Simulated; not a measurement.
# Rb on Al(100): change of the work function, part 2 of 6

How does Rb on the hollow site change the work function of Al(100) as the layer fills?

Plane-wave DFT, LDA, built-in PAW (the session's first sound run).

So far, work function, upper face (eV): step 2 (the clean slab) 4.49.

## (3) Adsorbate added, k-mesh 4×4×1, coverage 0.111 ML

System of this step: Rb/Al(100). The cell holds 37 atoms: 36 Al and 1 Rb. Cell: a = 8.591 Å, b = 8.591 Å, c = 27.070 Å, α = 90.0°, β = 90.0°, γ = 90.0°. Vacuum lies along c.

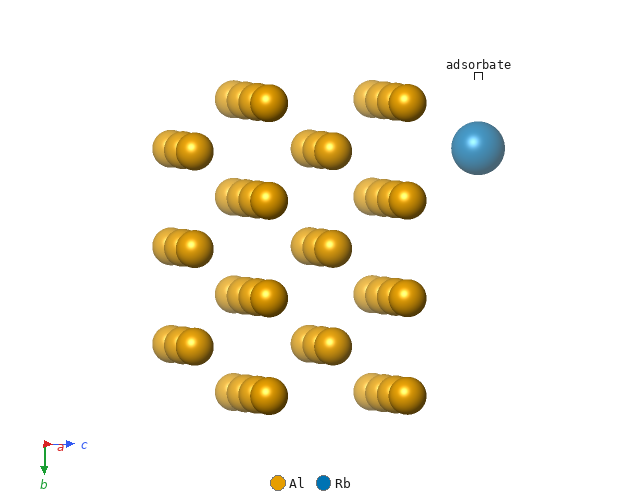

The cell of this step (aluminium orange, rubidium blue). Some periodic images of atoms are drawn too.

The clean slab as it ended is repeated in the plane and the adsorbate is set on one face; the cell's size fixes the coverage, and the k-mesh shrinks with it to keep the sampling density about even. Adsorbate and upper layers relax, since the dipole depends on the height.

The input, input.yaml:

```yaml
crystal:
  lattice:
    - [8.5913473914, 0.0, 0.0]
    - [0.0, 8.5913473914, 0.0]
    - [0.0, 0.0, 27.0697970635]
  atoms:
    - { symbol: Al, position: [0.1666666667, 0.1666666667, 0.332473863] }
    - { symbol: Al, position: [0.0, 0.0, 0.4072804821] }
    - { symbol: Al, position: [0.1666666667, 0.1666666667, 0.4835908631] }
    - { symbol: Al, position: [0.0, 0.0, 0.5584431087] }
    - { symbol: Al, position: [0.1666666667, 0.5, 0.332473863] }
    - { symbol: Al, position: [0.0, 0.3333333333, 0.4072804821] }
    - { symbol: Al, position: [0.1666666667, 0.5, 0.4835908631] }
    - { symbol: Al, position: [0.0, 0.3333333333, 0.5584431087] }
    - { symbol: Al, position: [0.1666666667, 0.8333333333, 0.332473863] }
    - { symbol: Al, position: [0.0, 0.6666666667, 0.4072804821] }
    - { symbol: Al, position: [0.1666666667, 0.8333333333, 0.4835908631] }
    - { symbol: Al, position: [0.0, 0.6666666667, 0.5584431087] }
    - { symbol: Al, position: [0.5, 0.1666666667, 0.332473863] }
    - { symbol: Al, position: [0.3333333333, 0.0, 0.4072804821] }
    - { symbol: Al, position: [0.5, 0.1666666667, 0.4835908631] }
    - { symbol: Al, position: [0.3333333333, 0.0, 0.5584431087] }
    - { symbol: Al, position: [0.5, 0.5, 0.332473863] }
    - { symbol: Al, position: [0.3333333333, 0.3333333333, 0.4072804821] }
    - { symbol: Al, position: [0.5, 0.5, 0.4835908631] }
    - { symbol: Al, position: [0.3333333333, 0.3333333333, 0.5584431087] }
    - { symbol: Al, position: [0.5, 0.8333333333, 0.332473863] }
    - { symbol: Al, position: [0.3333333333, 0.6666666667, 0.4072804821] }
    - { symbol: Al, position: [0.5, 0.8333333333, 0.4835908631] }
    - { symbol: Al, position: [0.3333333333, 0.6666666667, 0.5584431087] }
    - { symbol: Al, position: [0.8333333333, 0.1666666667, 0.332473863] }
    - { symbol: Al, position: [0.6666666667, 0.0, 0.4072804821] }
    - { symbol: Al, position: [0.8333333333, 0.1666666667, 0.4835908631] }
    - { symbol: Al, position: [0.6666666667, 0.0, 0.5584431087] }
    - { symbol: Al, position: [0.8333333333, 0.5, 0.332473863] }
    - { symbol: Al, position: [0.6666666667, 0.3333333333, 0.4072804821] }
    - { symbol: Al, position: [0.8333333333, 0.5, 0.4835908631] }
    - { symbol: Al, position: [0.6666666667, 0.3333333333, 0.5584431087] }
    - { symbol: Al, position: [0.8333333333, 0.8333333333, 0.332473863] }
    - { symbol: Al, position: [0.6666666667, 0.6666666667, 0.4072804821] }
    - { symbol: Al, position: [0.8333333333, 0.8333333333, 0.4835908631] }
    - { symbol: Al, position: [0.6666666667, 0.6666666667, 0.5584431087] }
    - { symbol: Rb, position: [0.1666666667, 0.1666666667, 0.667526137] }
kpoints:
  mp_grid: { grid: [4, 4, 1] }
hamiltonian:
  xc: lda
scf:
  occupations: { method: fermi_dirac, width: 0.1 }
  convergence: { dr2_threshold: 1.0e-08 }
efield:
  axis: 3
  dipole_correction: true
  ramp_position: 0.97
  ramp_width: 0.06
relax:
  f_tol: 0.02
  max_steps: 60
  constraints:
    - { sites: [0, 1, 4, 5, 8, 9, 12, 13, 16, 17, 20, 21, 24, 25, 28, 29, 32, 33] }
output:
  bader: true
  write_potential: true
  write_density: true
  volumetric_format: npy
```

Launch:

```console
> dft run input.yaml --threads 2 --pin off --max-ram 3072MiB --backend cpu --events-out ev --progress --plain --runs-dir out
```

Numbers of over 12 decimals in the logs are rounded to 6 here.

The program printed:

```text
[...]
Crystal: 37 atoms, lattice volume = 1998.056 Å³
Basis set: ecut = 420 eV, 39099 PW (Γ)
Bands: 96, of which v1, the nominal top of the filled ones, is band 59 counted from 1 (58 counted from 0)
Symmetry: 8 space group operations
[...]
k-points: 6 of 16
[...]
SCF iter   1: F=—  HF=-21624.980752 eV  |F-HF|=—  |Δ(HF+E_count)|=         —  Δρ=2.18e-3  dr2=5.37e-1  ethr=1.77e-3  p=0.878 e·Å  D=7.95e-2 V/Å  ΔV_dip=-2.15 eV  dr2_dipole=6.79e-2  V_vac-E_F(+/−)=2.18/4.34 eV  ⟨swp⟩=20.3  Hψ=5430  notcnv=0  defer=6
[...]
SCF iter   8: F=-21624.931224 eV  HF=-21624.931224 eV  |F-HF|=1.32e-9  |Δ(HF+E_count)|=  4.00e-10  Δρ=1.65e-7  dr2=7.84e-10  ethr=8.55e-12  p=1.036 e·Å  D=9.39e-2 V/Å  ΔV_dip=-2.54 eV  dr2_dipole=2.19e-11  V_vac-E_F(+/−)=1.91/4.45 eV  ⟨swp⟩=10.7  Hψ=4079  notcnv=0
SCF 1 converged in 8 iterations: F = -21624.931224 eV  dr2 = 7.84e-10
[...]
relax step   1: F+E_penalty+E_count = -21624.93122446 eV  Δ(F+E_penalty+E_count) = +0.000e0 eV  max|allowed force component| = 1.733e-1 eV/Å  Δτ_max = 0.0000 Å  (8 SCF iters, accepted)
[...]
SCF iter   8: F=-21625.133475 eV  HF=-21625.133475 eV  |F-HF|=1.45e-9  |Δ(HF+E_count)|=   4.02e-8  Δρ=2.97e-7  dr2=5.07e-9  ethr=8.55e-12  p=1.006 e·Å  D=9.11e-2 V/Å  ΔV_dip=-2.47 eV  dr2_dipole=2.15e-10  V_vac-E_F(+/−)=1.98/4.45 eV  ⟨swp⟩=11.2  Hψ=4292  notcnv=0
SCF 2 converged in 8 iterations: F = -21625.133475 eV  dr2 = 5.07e-9
relax step   2: F+E_penalty+E_count = -21625.13347534 eV  Δ(F+E_penalty+E_count) = -2.023e-1 eV  max|allowed force component| = 7.091e-2 eV/Å  Δτ_max = 0.1954 Å  (8 SCF iters, accepted)
SCF iter   1: F=—  HF=-21625.134887 eV  |F-HF|=—  |Δ(HF+E_count)|=         —  Δρ=1.41e-4  dr2=1.54e-3  ethr=4.45e-5  p=1.006 e·Å  D=9.11e-2 V/Å  ΔV_dip=-2.47 eV  dr2_dipole=3.99e-5  V_vac-E_F(+/−)=1.98/4.45 eV  ⟨swp⟩=5.8  Hψ=1768  notcnv=0  defer=9
[...]
SCF iter   6: F=-21625.135024 eV  HF=-21625.135024 eV  |F-HF|=1.59e-9  |Δ(HF+E_count)|=   2.69e-9  Δρ=2.95e-7  dr2=3.81e-9  ethr=8.55e-12  p=0.995 e·Å  D=9.01e-2 V/Å  ΔV_dip=-2.44 eV  dr2_dipole=1.25e-9  V_vac-E_F(+/−)=2.01/4.45 eV  ⟨swp⟩=11.3  Hψ=4467  notcnv=0
SCF 3 converged in 6 iterations: F = -21625.135024 eV  dr2 = 3.81e-9
relax step   3: F+E_penalty+E_count = -21625.13502378 eV  Δ(F+E_penalty+E_count) = -1.548e-3 eV  max|allowed force component| = 3.709e-2 eV/Å  Δτ_max = 0.0277 Å  (6 SCF iters, accepted)
SCF iter   1: F=—  HF=-21625.135253 eV  |F-HF|=—  |Δ(HF+E_count)|=         —  Δρ=6.45e-5  dr2=3.65e-4  ethr=2.48e-6  p=0.995 e·Å  D=9.01e-2 V/Å  ΔV_dip=-2.44 eV  dr2_dipole=1.21e-4  V_vac-E_F(+/−)=2.01/4.45 eV  ⟨swp⟩=6.5  Hψ=1697  notcnv=0  defer=4
[...]
SCF iter   6: F=-21625.135341 eV  HF=-21625.135341 eV  |F-HF|=5.78e-10  |Δ(HF+E_count)|=   3.41e-9  Δρ=1.13e-7  dr2=1.19e-9  ethr=8.55e-12  p=0.986 e·Å  D=8.93e-2 V/Å  ΔV_dip=-2.42 eV  dr2_dipole=1.75e-10  V_vac-E_F(+/−)=2.03/4.45 eV  ⟨swp⟩=9.2  Hψ=3561  notcnv=0
SCF 4 converged in 6 iterations: F = -21625.135341 eV  dr2 = 1.19e-9
relax step   4: F+E_penalty+E_count = -21625.13534093 eV  Δ(F+E_penalty+E_count) = -3.172e-4 eV  max|allowed force component| = 2.315e-3 eV/Å  Δτ_max = 0.0159 Å  (6 SCF iters, accepted)
NSCF: frozen V_eff on 6 k-points
the band table was solved once a step of the walk had ended and its energy, with any forces and stress, was formed, with the checks that follow a solve (3879 applications of the Hamiltonian). They found nothing against the state; the energy, forces and stress were not computed again (output.eigenvalues in the input reference)
[...]
SCF converged after 6 iterations
Free energy (F): -21625.135341 eV
[...]
Internal energy: -21624.613401 eV  (E = F + TS)
E sigma→0 (E₀):  -21624.874371 eV
Entropy (-TS):   -0.521940 eV (-14.106 meV/atom)
Fermi energy:    0.248201 eV
Dipole field:    D = 0.089332 V/Å  (p = 0.986403 e·Å, saw-weighted, corrected)
Work function:   Φ+ = 2.0312 eV   Φ− = 4.4494 eV
[...]
--- Forces (eV/Å), atoms counted from 1 ---
  atom   1  Al    -0.00000000     0.00000000     0.07730949
  atom   2  Al    -0.01346682    -0.01346682    -0.05278307
  atom   3  Al     0.00000000     0.00000000    -0.00137464
  atom   4  Al    -0.00041109    -0.00041109     0.00231541
  atom   5  Al     0.00000000     0.00991461     0.06500697
  atom   6  Al    -0.01346682     0.01346682    -0.05278307
  atom   7  Al     0.00000000    -0.00001617    -0.00069317
  atom   8  Al    -0.00041109     0.00041109     0.00231541
  atom   9  Al     0.00000000    -0.00991461     0.06500697
  atom  10  Al    -0.01576466     0.00000000    -0.06627031
  atom  11  Al     0.00000000     0.00001617    -0.00069317
  atom  12  Al     0.00009658     0.00000000    -0.00083947
  atom  13  Al     0.00991461     0.00000000     0.06500697
  atom  14  Al     0.01346682    -0.01346682    -0.05278307
  atom  15  Al    -0.00001617     0.00000000    -0.00069317
  atom  16  Al     0.00041109    -0.00041109     0.00231541
  atom  17  Al     0.00377172     0.00377172     0.05973417
  atom  18  Al     0.01346682     0.01346682    -0.05278307
  atom  19  Al    -0.00055388    -0.00055388     0.00003104
  atom  20  Al     0.00041109     0.00041109     0.00231541
  atom  21  Al     0.00377172    -0.00377172     0.05973417
  atom  22  Al     0.01576466     0.00000000    -0.06627031
  atom  23  Al    -0.00055388     0.00055388     0.00003104
  atom  24  Al    -0.00009658     0.00000000    -0.00083947
  atom  25  Al    -0.00991461     0.00000000     0.06500697
  atom  26  Al     0.00000000    -0.01576466    -0.06627031
  atom  27  Al     0.00001617     0.00000000    -0.00069317
  atom  28  Al     0.00000000     0.00009658    -0.00083947
  atom  29  Al    -0.00377172     0.00377172     0.05973417
  atom  30  Al     0.00000000     0.01576466    -0.06627031
  atom  31  Al     0.00055388    -0.00055388     0.00003104
  atom  32  Al     0.00000000    -0.00009658    -0.00083947
  atom  33  Al    -0.00377172    -0.00377172     0.05973417
  atom  34  Al     0.00000000     0.00000000    -0.09956008
  atom  35  Al     0.00055388     0.00055388     0.00003104
  atom  36  Al     0.00000000     0.00000000    -0.00109083
  atom  37  Rb     0.00000000     0.00000000    -0.00136076
  max |Σ_I F_I| component: 7.05e-5 eV/Å
--- Band table (eV; the first three rows and the last of 6) ---
  k-point 0: bands = [... 55 lower, -0.0793, -0.0665, -0.0013, -0.0013, 0.0008, 0.0175, 0.1138, 0.1138, ... 33 higher]
  k-point 1: bands = [... 55 lower, -0.3672, 0.2132, 0.2378, 0.4135, 0.4186, 0.5941, 0.5981, 0.6709, ... 33 higher]
  k-point 2: bands = [... 55 lower, -0.7015, 0.2175, 0.3033, 0.5190, 0.5649, 0.5787, 0.5970, 1.1788, ... 33 higher]
  k-point 5: bands = [... 55 lower, 0.4526, 0.6246, 0.6246, 0.6830, 0.7451, 0.7493, 0.7540, 0.7737, ... 33 higher]
--- Relaxed structure (4 steps of the walk, 4 accepted, 0 SCFs on fresh bases) ---
  F+E_penalty+E_count = -21625.13534093 eV   max|allowed force component| = 2.315e-3 eV/Å
  atoms:
    - { symbol: Al, position: [0.166667, 0.166667, 0.332473863] }
    - { symbol: Al, position: [1.6666659794015235e-11, 1.6666659794015235e-11, 0.407280] }
    - { symbol: Al, position: [0.166667, 0.166667, 0.479364] }
    - { symbol: Al, position: [-0.00179962, -0.00179962, 0.551570] }
    - { symbol: Al, position: [0.166667, 0.500000, 0.332473863] }
    - { symbol: Al, position: [1.6666659794015235e-11, 0.333333, 0.407280] }
    - { symbol: Al, position: [0.166667, 0.500700, 0.479306] }
    - { symbol: Al, position: [-0.00179962, 0.335133, 0.551570] }
    - { symbol: Al, position: [0.166667, 0.833333, 0.332473863] }
    - { symbol: Al, position: [1.6666659794015235e-11, 0.666667, 0.407280] }
    - { symbol: Al, position: [0.166667, 0.832634, 0.479306] }
    - { symbol: Al, position: [-2.6904006742725317e-5, 0.666667, 0.553350] }
    - { symbol: Al, position: [0.500000, 0.166667, 0.332473863] }
    - { symbol: Al, position: [0.333333, 1.6666659794015235e-11, 0.407280] }
    - { symbol: Al, position: [0.500700, 0.166667, 0.479306] }
    - { symbol: Al, position: [0.335133, -0.00179962, 0.551570] }
    - { symbol: Al, position: [0.500000, 0.500000, 0.332473863] }
    - { symbol: Al, position: [0.333333, 0.333333, 0.407280] }
    - { symbol: Al, position: [0.500679, 0.500679, 0.479445] }
    - { symbol: Al, position: [0.335133, 0.335133, 0.551570] }
    - { symbol: Al, position: [0.500000, 0.833333, 0.332473863] }
    - { symbol: Al, position: [0.333333, 0.666667, 0.407280] }
    - { symbol: Al, position: [0.500679, 0.832654, 0.479445] }
    - { symbol: Al, position: [0.333360, 0.666667, 0.553350] }
    - { symbol: Al, position: [0.833333, 0.166667, 0.332473863] }
    - { symbol: Al, position: [0.666667, 1.6666659794015235e-11, 0.407280] }
    - { symbol: Al, position: [0.832634, 0.166667, 0.479306] }
    - { symbol: Al, position: [0.666667, -2.6904006742725304e-5, 0.553350] }
    - { symbol: Al, position: [0.833333, 0.500000, 0.332473863] }
    - { symbol: Al, position: [0.666667, 0.333333, 0.407280] }
    - { symbol: Al, position: [0.832654, 0.500679, 0.479445] }
    - { symbol: Al, position: [0.666667, 0.333360, 0.553350] }
    - { symbol: Al, position: [0.833333, 0.833333, 0.332473863] }
    - { symbol: Al, position: [0.666667, 0.666667, 0.407280] }
    - { symbol: Al, position: [0.832654, 0.832654, 0.479445] }
    - { symbol: Al, position: [0.666667, 0.666667, 0.553451] }
    - { symbol: Rb, position: [0.166667, 0.166667, 0.658700] }
--- Bader charges: 37 sites ---
  site symbol  charge [e]  shift [e]
     0     Al      0.0206     0.0000
     1     Al     -0.0171     0.0000
     2     Al     -0.0202     0.0000
     3     Al     -0.1132     0.0000
     4     Al      0.0179     0.0000
     5     Al     -0.0172     0.0000
     6     Al     -0.0202     0.0000
     7     Al     -0.1132     0.0000
     8     Al      0.0179     0.0000
     9     Al     -0.0156     0.0000
    10     Al     -0.0202     0.0000
    11     Al     -0.0295     0.0000
    12     Al      0.0179     0.0000
    13     Al     -0.0172     0.0000
    14     Al     -0.0202     0.0000
    15     Al     -0.1132     0.0000
    16     Al      0.0157     0.0000
    17     Al     -0.0172     0.0000
    18     Al     -0.0118     0.0000
    19     Al     -0.1132     0.0000
    20     Al      0.0157     0.0000
    21     Al     -0.0156     0.0000
    22     Al     -0.0118     0.0000
    23     Al     -0.0295     0.0000
    24     Al      0.0179     0.0000
    25     Al     -0.0156     0.0000
    26     Al     -0.0202     0.0000
    27     Al     -0.0295     0.0000
    28     Al      0.0157     0.0000
    29     Al     -0.0156     0.0000
    30     Al     -0.0118     0.0000
    31     Al     -0.0295     0.0000
    32     Al      0.0157     0.0000
    33     Al     -0.0156     0.0000
    34     Al     -0.0118     0.0000
    35     Al     -0.0208     0.0000
    36     Rb      0.7311     0.0000
  estimated error of the sums over rays = 3.1e-4 e
```

Run time: 12 min. Hardware: 2 threads of Arm Neoverse N1, shared host; peak memory 2.4 GiB; 22 min of CPU time.

Relaxation path:

| step | energy less that of the first step (eV) | largest force component (eV/Å) |
| --- | --- | --- |
| 1 | 0.0000 | 0.1733 |
| 2 | -0.2023 | 0.0709 |
| 3 | -0.2038 | 0.0371 |
| 4 | -0.2041 | 0.0023 |

The run keeps the 8 symmetry operations that it works with, so distortions that break them were not tested.

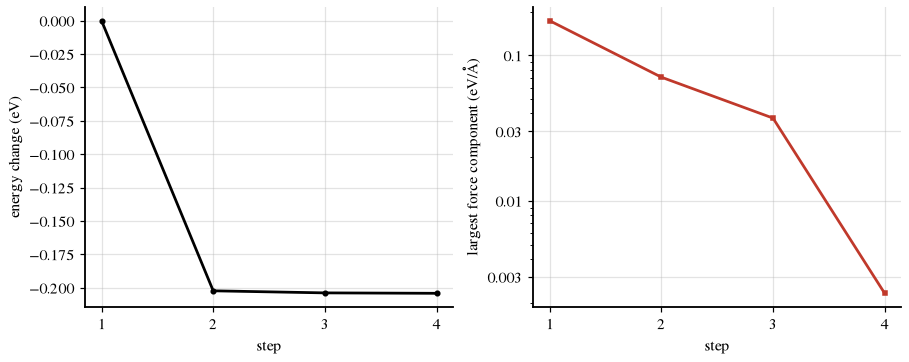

Energy and largest force along the relaxation.

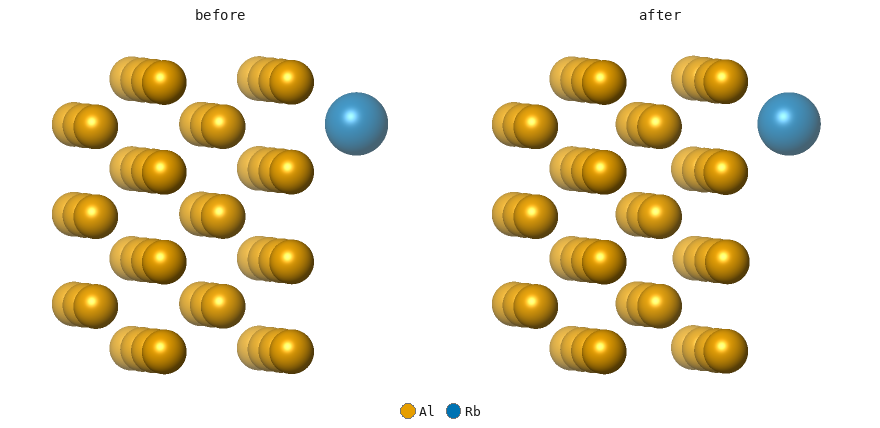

Before and after, at one scale.

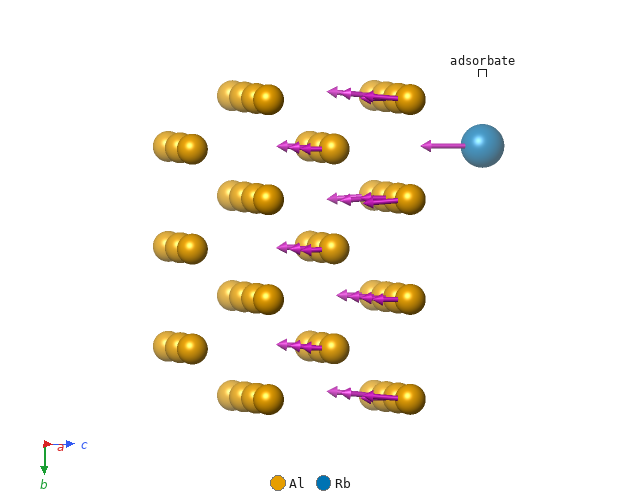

Displacements in the relaxation, exaggerated; the longest in the cell stands for 0.24 Å. Some periodic images of atoms are drawn too.

The atoms that moved most (Å):

| atom | dx | dy | dz | length |
| --- | --- | --- | --- | --- |
| Rb37 | 0.000 | 0.000 | -0.239 | 0.239 |
| Al4 | -0.015 | -0.015 | -0.186 | 0.187 |
| Al16 | 0.015 | -0.015 | -0.186 | 0.187 |
| Al8 | -0.015 | 0.015 | -0.186 | 0.187 |
| Al20 | 0.015 | 0.015 | -0.186 | 0.187 |
| Al28 | 0.000 | 0.000 | -0.138 | 0.138 |
| Al24 | 0.000 | 0.000 | -0.138 | 0.138 |
| Al32 | 0.000 | 0.000 | -0.138 | 0.138 |

The relaxed structure:

```
Al Rb
1.0
     8.59135    0.00000    0.00000
     0.00000    8.59135    0.00000
     0.00000    0.00000   27.06980
Al Rb
36 1
Direct
  0.16667 0.16667 0.33247
  0.00000 0.00000 0.40728
  0.16667 0.16667 0.47936
  0.99820 0.99820 0.55157
  0.16667 0.50000 0.33247
  0.00000 0.33333 0.40728
  0.16667 0.50070 0.47931
  0.99820 0.33513 0.55157
  0.16667 0.83333 0.33247
  0.00000 0.66667 0.40728
  0.16667 0.83263 0.47931
  0.99997 0.66667 0.55335
  0.50000 0.16667 0.33247
  0.33333 0.00000 0.40728
  0.50070 0.16667 0.47931
  0.33513 0.99820 0.55157
  0.50000 0.50000 0.33247
  0.33333 0.33333 0.40728
  0.50068 0.50068 0.47945
  0.33513 0.33513 0.55157
  0.50000 0.83333 0.33247
  0.33333 0.66667 0.40728
  0.50068 0.83265 0.47945
  0.33336 0.66667 0.55335
  0.83333 0.16667 0.33247
  0.66667 0.00000 0.40728
  0.83263 0.16667 0.47931
  0.66667 0.99997 0.55335
  0.83333 0.50000 0.33247
  0.66667 0.33333 0.40728
  0.83265 0.50068 0.47945
  0.66667 0.33336 0.55335
  0.83333 0.83333 0.33247
  0.66667 0.66667 0.40728
  0.83265 0.83265 0.47945
  0.66667 0.66667 0.55345
  0.16667 0.16667 0.65870
```

Numbers from this step:

```
energy at zero smearing        : -21624.8744 eV
work function, upper face      : 2.031 eV
work function, lower face      : 4.449 eV
dipole along the normal        : 0.9864 e·Å
step between the vacuum levels : -2.418 eV
```

Running mean over 2.025 Å of the planar mean; the ramp of the sawtooth is left out. Table of electron's electrostatic potential energy less the Fermi level by z:

| z (Å) | electron's electrostatic potential energy less the Fermi level (eV) |
| --- | --- |
| 4 | 4.45 |
| 6 | 4.38 |
| 8 | -0.449 |
| 10 | -4.53 |
| 12 | -4.81 |
| 14 | -4.70 |
| 16 | -0.560 |
| 18 | 0.991 |
| 20 | 2.01 |
| 22 | 2.03 |

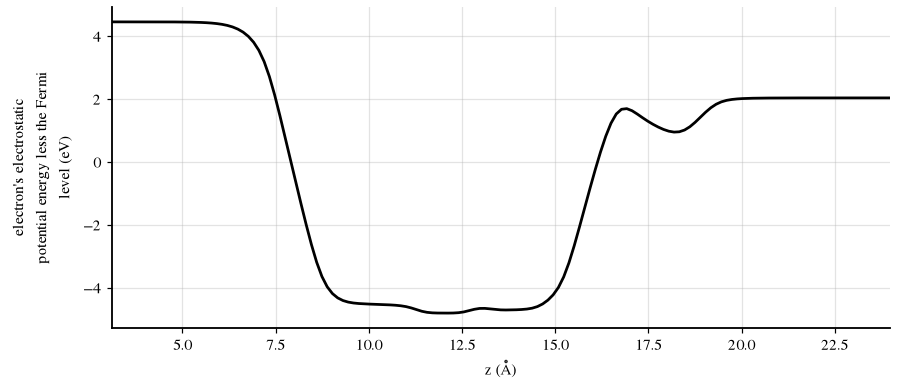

Electron's electrostatic potential energy less the Fermi level against z.

The relaxation took 4 steps and lowered the energy by 0.20 eV; the largest force on the free atoms ends at 0.0023 eV/Å.

The covered face has 2.03 eV, -2.46 eV against the clean one; the bare back face has moved by -0.04 eV, a measure of how thin the slab is.

(Continued in part 3 of 6.)

[Logs are printed without paths, hosts, clocks, repeated set-up lines and the standing remarks that a program may print on its own settings, such as how far it seeks lower states.]

[Hosts, paths, dates, database ids (printed as entryN), source tags and the programs' standing remarks are cut or masked in the printed files.]

[Maps of the electrostatic potential energy from the program leave out the sawtooth potential of an applied field or a dipole correction, so their vacuum need not be flat; planar profiles and work functions include it.]
